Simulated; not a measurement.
## Geometry relaxation, with input and output: Li$_{3}$SiN$_{2}$

Li$_{3}$SiN$_{2}$ (P4/mmm, 6 atoms in the cell), computed with DFT, PBE, plane waves, PAW, no spin polarisation.

The structure was made by a generator, so it may or may not be a known phase.

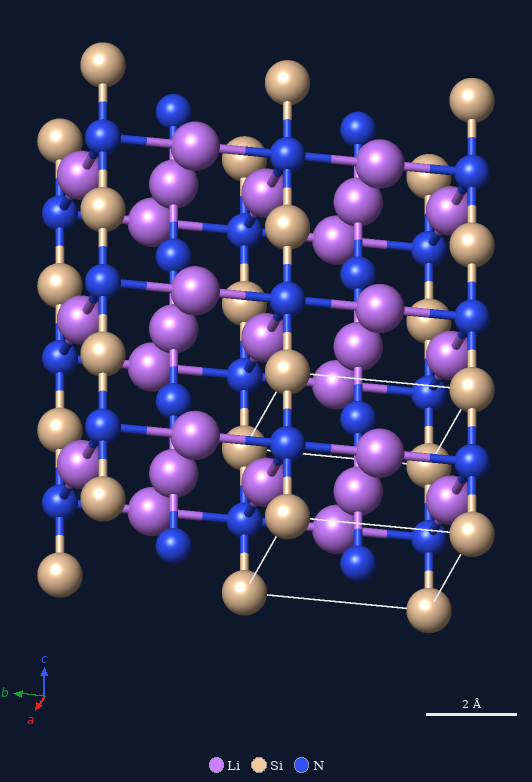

Fig. 1: The input geometry (ball-and-stick view of the cell of the calculation, repeated 1 × 2 × 3, seen at an oblique angle). An atom can appear more than once, as a periodic image.

## Summary

```tsv
quantity	value
outcome	converged
space group (tolerance 0.01 Å)	P4/mmm (123)
electrons treated	23
free energy	−2016.6458 eV
Fermi energy	5.889 eV
gap on the k-point mesh	none (metallic)
pressure	0.01 GPa
final volume	64.03 Å³
largest force (length of the vector) at the end	under 0.001 eV/Å
final cell	a = 4.247 Å, b = 4.247 Å, c = 3.551 Å, α = 90.00°, β = 90.00°, γ = 90.00°
hardware	1 thread of Arm Neoverse V1, 24 GiB of memory available, shared host
wall time	32 s
peak memory	0.41 GiB
```

Settings chosen away from the usual ones: scf.occupations.method set to cold (from gaussian); scf.occupations.width set to 0.15 (from 0.1); scf.lower_state_search set to standard. The cell holds an odd number of electrons but the run has no spin polarisation, so a band is left half filled.

## The input
```yaml
crystal:
  lattice:
    - [4.2422531865, 0.0, 0.0]
    - [0.0, 4.2422531865, 0.0]
    - [0.0, 0.0, 3.5549586123]
  atoms:
    - { symbol: Li, position: [0.5, 0.5, 0.5] }
    - { symbol: Li, position: [0.0, 0.5, 0.5] }
    - { symbol: Li, position: [0.5, 0.0, 0.5] }
    - { symbol: Si, position: [0.0, 0.0, 0.0] }
    - { symbol: "N", position: [0.0, 0.0, 0.5] }
    - { symbol: "N", position: [0.5, 0.5, 0.0] }
basis:
  ecutwfc: 420
kpoints:
  mp_grid: { grid: [10, 10, 10] }
hamiltonian:
  xc: pbe
scf:
  occupations: { method: cold, width: 0.15 }
  lower_state_search: standard
output:
  forces: true
  eigenvalues: true
  stress: true
relax:
  adjacent_minimum: "off"
  f_tol: 0.01
  max_steps: 80
  cell: { stress_tol: 0.05 }
```

Launch command:
```bash
dft run input.yaml --threads 1 --pin off --max-ram 2560MiB --backend cpu --events-out ev --progress --plain --runs-dir out
```

## The program's output
```
Engine: dft, aarch64-unknown-linux-gnu
Pseudopotentials: kind: paw
Pseudopotential: Li, paw, valence charge 3, recommended cutoff 420 eV (normal), Li.paw
Pseudopotential: Si, paw, valence charge 4, recommended cutoff 420 eV (normal), Si.paw
Pseudopotential: N, paw, valence charge 5, recommended cutoff 420 eV (normal), N.paw
Functional definition: PBE
  parameter kappa = 0.804
  parameter beta = 0.06672455060314922
  exchange = pbe_x(kappa = kappa, mu = beta*pi^2/3)
  correlation = pbe_c(beta = beta)
Crystal: 6 atoms, lattice volume = 63.978 Å³
Basis set: ecut = 420 eV, 1235 PW (Γ), exchange–correlation on 60×60×48 points (8 copies of the dense FFT grid, shifted against one another)
Bands: 18, of which v1, the nominal top of the filled ones, is band 12 counted from 1 (11 counted from 0)
Symmetry: 16 space group operations
Space group: P4/mmm (ITA 123), of the structure as read, at distance tolerance 4.0e-5 Å
k-points: 126 of 1000
Non-local potential: Li, projectors of the file, l = 0: 3, l = 1: 2, l = 2: 1
Non-local potential: Si, projectors of the file, l = 0: 2, l = 1: 2, l = 2: 2
Non-local potential: N, projectors of the file, l = 0: 2, l = 1: 2, l = 2: 1
PAW form: soft (Blöchl's): semilocal exchange-correlation on the pseudo side does not see the compensation charge
PAW one-centre angular grid: Li, 110 points (default); XC on 64 Gauss nodes
PAW one-centre angular grid: Si, 110 points (default); XC on 64 Gauss nodes
PAW one-centre angular grid: N, 110 points (default); XC on 64 Gauss nodes
Initial density: superposition of atomic densities (neutral atoms: chi_scale 0, normalization atom), corrected by the library's trained network
Initial wavefunctions: pseudopotential atomic-orbital guess
Functional: x = pbe(κ = 0.804, μ = 0.2195149727645171), c = pbe(β = 0.06672455060314922)
SCF iter   1: F=—  HF=-2016.647603 eV  |F-HF|=—  |Δ(HF+E_count)|=         —  Δρ=3.88e-3  dr2=1.03e-2  ethr=1.77e-3  ⟨swp⟩=5.5  Hψ=12389  notcnv=0
preconditioner: auto → Kerker (q_TF=auto, 2.301 Å⁻¹)  [metal: Δε(μ)=0.029 eV  Ē_g=10.643 eV  σ=0.150 eV  W_gap=0.14  n_scr=10 (ndim 8)  ℏωp=19.1 eV  f_vac=0.000  D(μ)=1.40/eV (n_scr^D=6)]
SCF iter   2: F=—  HF=-2016.646199 eV  |F-HF|=—  |Δ(HF+E_count)|=   1.40e-3  S|Δr|=    0.00e0  Δρ=2.00e-3  dr2=3.16e-3  ethr=4.50e-5  ⟨swp⟩=1.0  Hψ=3276  notcnv=0
SCF iter   3: F=—  HF=-2016.645774 eV  |F-HF|=—  |Δ(HF+E_count)|=   4.25e-4  S|Δr|=    0.00e0  Δρ=4.59e-4  dr2=1.56e-4  ethr=1.37e-5  ⟨swp⟩=2.1  Hψ=2898  notcnv=0
SCF iter   4: F=—  HF=-2016.645760 eV  |F-HF|=—  |Δ(HF+E_count)|=   1.42e-5  S|Δr|=    0.00e0  Δρ=1.61e-4  dr2=2.61e-5  ethr=6.80e-7  ⟨swp⟩=2.0  Hψ=3093  notcnv=0
SCF iter   5: F=—  HF=-2016.645695 eV  |F-HF|=—  |Δ(HF+E_count)|=   6.53e-5  S|Δr|=    0.00e0  Δρ=3.58e-5  dr2=1.28e-6  ethr=1.13e-7  ⟨swp⟩=2.3  Hψ=3374  notcnv=0
SCF iter   6: F=-2016.645695 eV  HF=-2016.645695 eV  |F-HF|=3.45e-8  |Δ(HF+E_count)|=   4.33e-8  S|Δr|=    0.00e0  Δρ=7.75e-6  dr2=7.98e-8  ethr=4.35e-10  ⟨swp⟩=6.7  Hψ=10610  notcnv=0
SCF 1 converged in 6 iterations: F = -2016.645695 eV  dr2 = 7.98e-8
  greatest PAW one-centre occupation: 1.000 electrons in one spin orbital (limit 2), on the Li atom at site 0 (counted from 0), in its partial waves of l = 0
relax step   1: F+E_penalty+E_count = -2016.64569493 eV  Δ(F+E_penalty+E_count) = +0.000e0 eV  max|allowed force component| = 9.360e-30 eV/Å  Δτ_max = 0.0000 Å  P = -0.091 GPa  Ω = 63.978 Å³  (6 SCF iters, dr2 threshold 1.00e-7 eV, accepted)
Crystal: 6 atoms, lattice volume = 63.980 Å³
Initial density: handed on by an earlier stage of this run
Initial wavefunctions: those handed on with the density
iter 1 solved again at ethr=3.37e-8 eV; its pass at ethr=3.10e-3 eV (dr2=7.75e-6 eV) is discarded
SCF iter   1: F=—  HF=-2016.645808 eV  |F-HF|=—  |Δ(HF+E_count)|=         —  Δρ=9.58e-5  dr2=8.10e-6  ethr=3.37e-8  ⟨swp⟩=2.2  Hψ=12189  notcnv=0
preconditioner: auto → Kerker (q_TF=auto, 2.301 Å⁻¹)  [metal: Δε(μ)=0.028 eV  Ē_g=10.630 eV  σ=0.150 eV  W_gap=0.13  n_scr=10 (ndim 8)  ℏωp=19.1 eV  f_vac=0.000  D(μ)=1.40/eV (n_scr^D=6)]
SCF iter   2: F=—  HF=-2016.645744 eV  |F-HF|=—  |Δ(HF+E_count)|=   6.39e-5  S|Δr|=    0.00e0  Δρ=5.29e-5  dr2=2.76e-6  ethr=3.37e-8  ⟨swp⟩=2.0  Hψ=3570  notcnv=0
SCF iter   3: F=-2016.645743 eV  HF=-2016.645743 eV  |F-HF|=4.26e-8  |Δ(HF+E_count)|=   5.65e-7  S|Δr|=    0.00e0  Δρ=1.04e-5  dr2=1.05e-7  ethr=1.51e-9  ⟨swp⟩=3.0  Hψ=7596  notcnv=0
SCF 2 converged in 3 iterations: F = -2016.645743 eV  dr2 = 1.05e-7
relax step   2: F+E_penalty+E_count = -2016.64574302 eV  Δ(F+E_penalty+E_count) = -4.809e-5 eV  max|allowed force component| = 4.043e-30 eV/Å  Δτ_max = 0.0000 Å  P = -0.055 GPa  Ω = 63.980 Å³  energy of the carried Pulay correction = -2.328e-6 eV  (3 SCF iters, dr2 threshold 3.48e-7 eV, accepted)
Crystal: 6 atoms, lattice volume = 64.029 Å³
iter 1 solved again at ethr=2.96e-7 eV; its pass at ethr=3.10e-3 eV (dr2=6.81e-5 eV) is discarded
SCF iter   1: F=—  HF=-2016.645800 eV  |F-HF|=—  |Δ(HF+E_count)|=         —  Δρ=2.65e-4  dr2=7.13e-5  ethr=2.96e-7  ⟨swp⟩=2.5  Hψ=12577  notcnv=0
preconditioner: auto → Kerker (q_TF=auto, 2.300 Å⁻¹)  [metal: Δε(μ)=0.029 eV  Ē_g=10.631 eV  σ=0.150 eV  W_gap=0.14  n_scr=10 (ndim 8)  ℏωp=19.1 eV  f_vac=0.000  D(μ)=1.40/eV (n_scr^D=6)]
SCF iter   2: F=—  HF=-2016.645729 eV  |F-HF|=—  |Δ(HF+E_count)|=   7.13e-5  S|Δr|=    0.00e0  Δρ=1.44e-4  dr2=2.43e-5  ethr=2.96e-7  ⟨swp⟩=1.0  Hψ=2268  notcnv=0
SCF iter   3: F=—  HF=-2016.645724 eV  |F-HF|=—  |Δ(HF+E_count)|=   5.35e-6  S|Δr|=    0.00e0  Δρ=2.78e-5  dr2=9.53e-7  ethr=1.06e-7  ⟨swp⟩=1.0  Hψ=2269  notcnv=0
SCF iter   4: F=-2016.645724 eV  HF=-2016.645724 eV  |F-HF|=1.35e-8  |Δ(HF+E_count)|=   1.74e-7  S|Δr|=    0.00e0  Δρ=1.00e-5  dr2=6.73e-8  ethr=7.27e-10  ⟨swp⟩=4.7  Hψ=7521  notcnv=0
SCF 3 converged in 4 iterations: F = -2016.645724 eV  dr2 = 6.73e-8
relax step   3: F+E_penalty+E_count = -2016.64572355 eV  Δ(F+E_penalty+E_count) = +1.947e-5 eV  max|allowed force component| = 3.550e-30 eV/Å  Δτ_max = 0.0000 Å  P = +0.005 GPa  Ω = 64.029 Å³  energy of the carried Pulay correction = -8.048e-5 eV  (4 SCF iters, dr2 threshold 1.67e-7 eV, accepted)
Initial wavefunctions: pseudopotential atomic-orbital guess (no wavefunctions were taken with the density)
iter 1 solved again at ethr=1.08e-6 eV; its pass at ethr=3.10e-3 eV (dr2=2.48e-4 eV) is discarded
SCF iter   1: F=—  HF=-2016.645834 eV  |F-HF|=—  |Δ(HF+E_count)|=         —  Δρ=1.41e-5  dr2=6.26e-8  ethr=1.08e-6  ⟨swp⟩=2.3  Hψ=16617  notcnv=0
eigensolver tolerance schedule: the retry pair's looser diagonalisation over-reported the residual by 3968.59 of it (diagonalisation noise at an unbounded share of the residual, at the tolerance the schedule requests for it); recorded, not acted on — ethr = c·dr2/N_el stays at c = 1.0e-1
preconditioner: auto → Kerker (q_TF=auto, 2.300 Å⁻¹)  [metal: Δε(μ)=0.027 eV  Ē_g=10.630 eV  σ=0.150 eV  W_gap=0.13  n_scr=10 (ndim 8)  ℏωp=19.1 eV  f_vac=0.000  D(μ)=1.40/eV (n_scr^D=6)]
SCF iter   2: F=—  HF=-2016.645773 eV  |F-HF|=—  |Δ(HF+E_count)|=   6.10e-5  S|Δr|=    0.00e0  Δρ=9.50e-6  dr2=4.45e-8  ethr=2.72e-10  ⟨swp⟩=3.3  Hψ=4817  notcnv=0
SCF iter   3: F=—  HF=-2016.645773 eV  |F-HF|=—  |Δ(HF+E_count)|=   8.33e-9  S|Δr|=    0.00e0  Δρ=4.83e-6  dr2=1.70e-8  ethr=1.93e-10  ⟨swp⟩=1.0  Hψ=2268  notcnv=0
SCF iter   4: F=—  HF=-2016.645773 eV  |F-HF|=—  |Δ(HF+E_count)|=   1.82e-9  S|Δr|=    0.00e0  Δρ=1.14e-6  dr2=1.12e-9  ethr=7.39e-11  ⟨swp⟩=2.0  Hψ=3728  notcnv=0
SCF iter   5: F=—  HF=-2016.645773 eV  |F-HF|=—  |Δ(HF+E_count)|=  1.05e-10  S|Δr|=    0.00e0  Δρ=8.95e-7  dr2=1.72e-10  ethr=4.88e-12  ⟨swp⟩=2.0  Hψ=3360  notcnv=0
SCF iter   6: F=-2016.645773 eV  HF=-2016.645773 eV  |F-HF|=4.68e-11  |Δ(HF+E_count)|=  2.30e-10  S|Δr|=    0.00e0  Δρ=4.27e-7  dr2=4.21e-11  ethr=1.00e-12  ⟨swp⟩=4.4  Hψ=7151  notcnv=0
SCF 4 converged in 6 iterations: F = -2016.645773 eV  dr2 = 4.21e-11
relax step   4: F+E_penalty+E_count = -2016.64577338 eV  Δ(F+E_penalty+E_count) = -4.983e-5 eV  max|allowed force component| = 5.752e-31 eV/Å  Δτ_max = 0.0000 Å  P = +0.007 GPa  Ω = 64.029 Å³  stress off target by 7.52e-3 GPa  SCF on the basis re-selected at this cell (its energy is not comparable with the rows above)  (6 SCF iters)
```

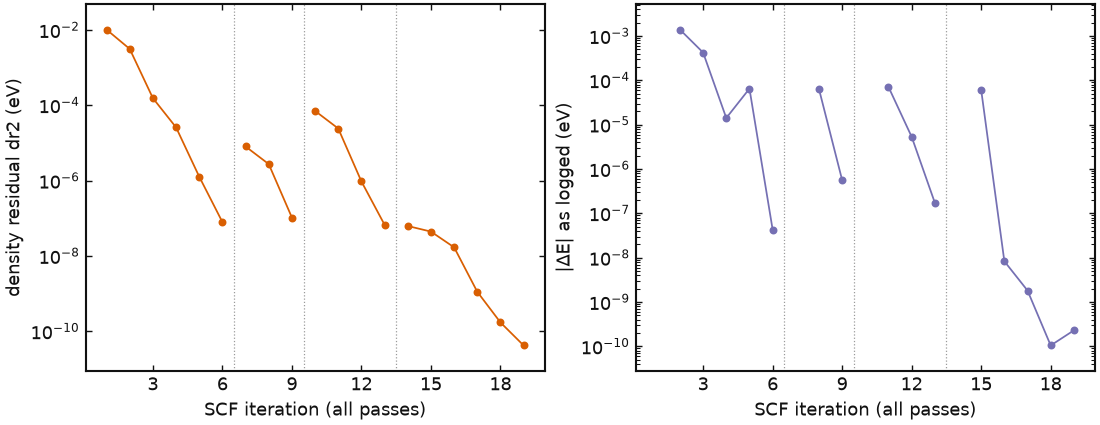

Fig. 2: Convergence of the self-consistent field: density residual dr2 and size of the energy change against the SCF iteration. The dotted lines part the SCF passes of the relaxation: geometry steps, rejected trials and re-solves on a re-selected basis. The passes take 6, 3, 4 and 6 iterations.

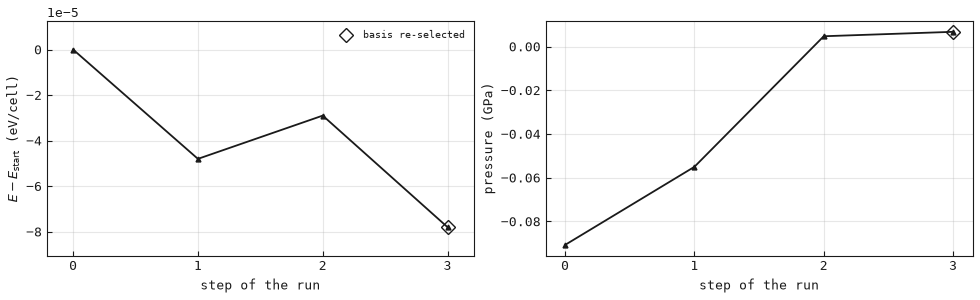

Fig. 3: Progress of the relaxation, step by step (the first geometry is step 0 here and step 1 in the log). The energy falls by next to nothing (0.0 meV per cell of the calculation) in 2 geometry steps. All forces vanish by symmetry, so only the cell relaxes. Pressure: −0.09 GPa at the start and 0.01 GPa at the end. The atoms keep their places relative to the cell (all moves are under 0.005 Å). Cell: a = b 4.242 → 4.247 Å (+0.1 %), c 3.555 → 3.551 Å (−0.1 %). Volume +0.1 %. The space group stays P4/mmm (No. 123). A last SCF at the same geometry on a re-selected plane-wave basis shifts the energy by next to nothing (0.0 meV per cell of the calculation). (Atoms are counted from 1 in the order of the input.)

```
basis re-selected at this cell: Δ(F+E_penalty+E_count) = -4.983e-5 eV, ΔP = +0.002 GPa vs the last step (what re-selecting the basis moved, of the pressure what is left beyond the Pulay correction that the steps carried, after the strain that the cell walked since its last selection, with what the two solves' SCF thresholds leave and, on support functions, any second-order correction that the steps lacked; it is no measure of the basis error at this ecutwfc). This SCF's stress stands 7.52e-3 GPa from its target on what of the cell is left free (relax.cell.stress_tol is 5.00e-2 GPa) and its largest allowed force component is 5.75e-31 eV/Å (relax.f_tol is 1.00e-2 eV/Å): within both
SCF converged after 6 iterations
Stability not checked: this state was not tested for a lower state beside it, because cold or Methfessel-Paxton smearing, or corrected tetrahedra, fill the levels in a way that the test cannot read (fill_not_monotonic; see scf.lower_state_search)
Free energy (F): -2016.645773 eV
Harris-Foulkes:  -2016.645773 eV  (|F-HF|=4.68e-11)
Internal energy: -2016.646042 eV  (E = F + TS)
E sigma→0 (E₀):  -2016.645863 eV
Entropy (-TS):   0.000268 eV (0.045 meV/atom)
Fermi energy:    5.888727 eV
--- Per-component energies (eV) ---
  E_band       = -248.479557
  E_kinetic    = 365.309415
  E_local      = -807.355248  (includes V_loc(G=0)·N_el)
  E_nonlocal   = 17.856903
  E_hartree    = 246.966456
  E_xc         = -207.895414
  E_vxc        = -241.374336  (∫ρ·V_xc dr)
  E_paw        = -828.719346  (= ΣΔE_a)
  E_vpaw       = -76.849445  (= ΣTr[D̂ρ^β])
  E_aug_tail   = 0.000207  (compensation charges beyond the density's cutoff)
  E_ewald      = -802.809014
  E_smearing   = 0.000268  (= −TS)
  E_closure    = 0.000000  (closes the sum)
  Σ components = -2016.645773   (vs F -2016.645773, Δ=0.00e0)
--- Forces (eV/Å), atoms counted from 1 ---
  atom   1  Li    -0.00000000     0.00000000     0.00000000
  atom   2  Li     0.00000000     0.00000000     0.00000000
  atom   3  Li    -0.00000000     0.00000000     0.00000000
  atom   4  Si     0.00000000     0.00000000     0.00000000
  atom   5  N      0.00000000     0.00000000     0.00000000
  atom   6  N      0.00000000     0.00000000     0.00000000
  max |Σ_I F_I| component: 1.77e-30 eV/Å
--- Stress (GPa, compression-positive) ---
        0.006364       0.000000       0.000000
        0.000000       0.006364       0.000000
        0.000000       0.000000       0.007524
  P = ⅓ Tr σ = 0.0068 GPa (0.068 kbar)
--- Band table (eV; the first three rows and the last of 126) ---
  k-point 0: bands = ["-40.7665", "-40.7360", "-39.1619", "-10.7417", "-6.2318", "-1.3304", "0.3154", "0.3154", "2.8543", "3.9240", "4.7625", "4.7625", "9.4336", "10.4598", "10.5928", "10.5928", "12.9174", "12.9174"]
  k-point 1: bands = ["-40.7664", "-40.7359", "-39.1617", "-10.6827", "-6.2771", "-1.7228", "0.3944", "0.3944", "3.2610", "4.0279", "4.7566", "4.7566", "9.4135", "10.1110", "10.1110", "10.6304", "12.6099", "12.6099"]
  k-point 2: bands = ["-40.7661", "-40.7356", "-39.1612", "-10.5174", "-6.4047", "-2.5246", "0.6223", "0.6223", "3.7814", "4.6287", "4.7020", "4.7020", "9.2090", "9.2090", "9.3608", "11.1159", "12.0256", "12.0256"]
  k-point 125: bands = ["-40.7438", "-40.7438", "-39.1745", "-10.0549", "-6.3928", "-4.1812", "1.7373", "1.7373", "2.2876", "2.2876", "3.9246", "7.9353", "8.2957", "8.2957", "11.5358", "11.5358", "11.6472", "13.2629"]
--- Relaxed structure (3 steps of the walk, 3 accepted, 1 SCFs on fresh bases) ---
  F+E_penalty+E_count = -2016.64577338 eV   max|allowed force component| = 5.752e-31 eV/Å   (the final SCF, on the basis selected at the relaxed cell)
  cell:  # Å, volume = 64.0290 Å³
    - [4.246535200649525, 1.276755825740207e-35, 0.0]
    - [1.276755825740207e-35, 4.246535200649525, 0.0]
    - [0.0, 0.0, 3.5506467703298044]
  atoms:
    - { symbol: Li, position: [0.5, 0.5, 0.5] }
    - { symbol: Li, position: [2.964884225633779e-37, 0.5, 0.5] }
    - { symbol: Li, position: [0.5, -9.467309443222958e-39, 0.5] }
    - { symbol: Si, position: [-8.035667527418648e-38, -3.7176507813632254e-38, 0.0] }
    - { symbol: N, position: [-1.6902611005949573e-37, 1.2700049253104184e-38, 0.5] }
    - { symbol: N, position: [0.5, 0.5, 0.0] }
```

## Trajectory as extended XYZ (Å, eV, eV/Å), 4 frames, from step=1 to step=4
```
6
Lattice="4.2423 0.0000 0.0000 0.0000 4.2423 0.0000 0.0000 0.0000 3.5550" Properties=species:S:1:pos:R:3:forces:R:3 step=1 energy=-2016.64569 pressure_GPa=-0.09
Li    2.1211    2.1211    1.7775    0.0000   0.0000   0.0000
Li    0.0000    2.1211    1.7775    0.0000   0.0000   0.0000
Li    2.1211    0.0000    1.7775    0.0000   0.0000   0.0000
Si    0.0000    0.0000    0.0000    0.0000   0.0000   0.0000
N     0.0000    0.0000    1.7775    0.0000   0.0000   0.0000
N     2.1211    2.1211    0.0000    0.0000   0.0000   0.0000
6
Lattice="4.2431 0.0000 0.0000 0.0000 4.2431 0.0000 0.0000 0.0000 3.5537" Properties=species:S:1:pos:R:3:forces:R:3 step=2 energy=-2016.64574 pressure_GPa=-0.06
Li    2.1215    2.1215    1.7769    0.0000   0.0000   0.0000
Li    0.0000    2.1215    1.7769    0.0000   0.0000   0.0000
Li    2.1215    0.0000    1.7769    0.0000   0.0000   0.0000
Si    0.0000    0.0000    0.0000    0.0000   0.0000   0.0000
N     0.0000    0.0000    1.7769    0.0000   0.0000   0.0000
N     2.1215    2.1215    0.0000    0.0000   0.0000   0.0000
6
Lattice="4.2465 0.0000 0.0000 0.0000 4.2465 0.0000 0.0000 0.0000 3.5506" Properties=species:S:1:pos:R:3:forces:R:3 step=3 energy=-2016.64572 pressure_GPa=0.00
Li    2.1233    2.1233    1.7753    0.0000   0.0000   0.0000
Li    0.0000    2.1233    1.7753    0.0000   0.0000   0.0000
Li    2.1233    0.0000    1.7753    0.0000   0.0000   0.0000
Si    0.0000    0.0000    0.0000    0.0000   0.0000   0.0000
N     0.0000    0.0000    1.7753    0.0000   0.0000   0.0000
N     2.1233    2.1233    0.0000    0.0000   0.0000   0.0000
6
Lattice="4.2465 0.0000 0.0000 0.0000 4.2465 0.0000 0.0000 0.0000 3.5506" Properties=species:S:1:pos:R:3:forces:R:3 step=4 energy=-2016.64577 pressure_GPa=0.01
Li    2.1233    2.1233    1.7753    0.0000   0.0000   0.0000
Li    0.0000    2.1233    1.7753    0.0000   0.0000   0.0000
Li    2.1233    0.0000    1.7753    0.0000   0.0000   0.0000
Si    0.0000    0.0000    0.0000    0.0000   0.0000   0.0000
N     0.0000    0.0000    1.7753    0.0000   0.0000   0.0000
N     2.1233    2.1233    0.0000    0.0000   0.0000   0.0000
```
